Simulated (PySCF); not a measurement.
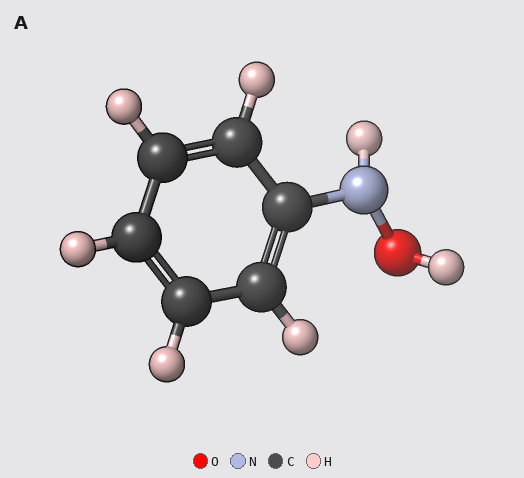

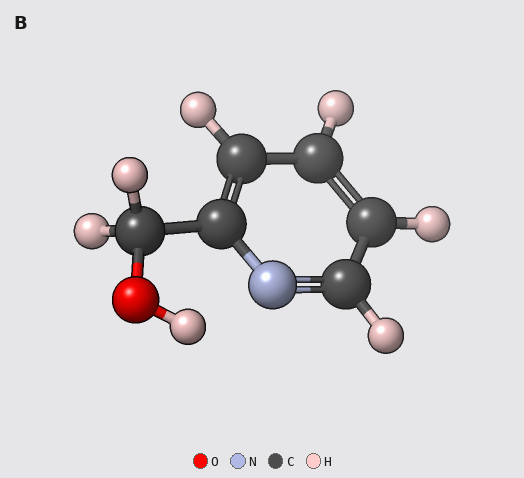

2 stationary structures of one formula. Geometries: PBE0-D3(BJ)/def2-SVP. Electronic energies: PBE0-D3(BJ)/def2-SVP (PySCF 2.14.0), without zero-point energy. No frequency run is at hand to confirm each as a minimum. Each is one conformer, not always the lowest.

Question: Are they conformers, stereoisomers or constitutional isomers?

Answer: They are constitutional isomers of C6H7NO: A `ONc1ccccc1`, B `OCc1ccccn1`.

Question: Rank them by energy, lowest first.

Answer: B is lowest; A lies 1.346 eV above it.

Of two timed runs behind this (PBE0-D3(BJ)/def2-SVP geometry optimisation; inputs of 15 atoms), the shorter took 38 s of wall time and the longer 61 s, on one thread (processor not recorded).
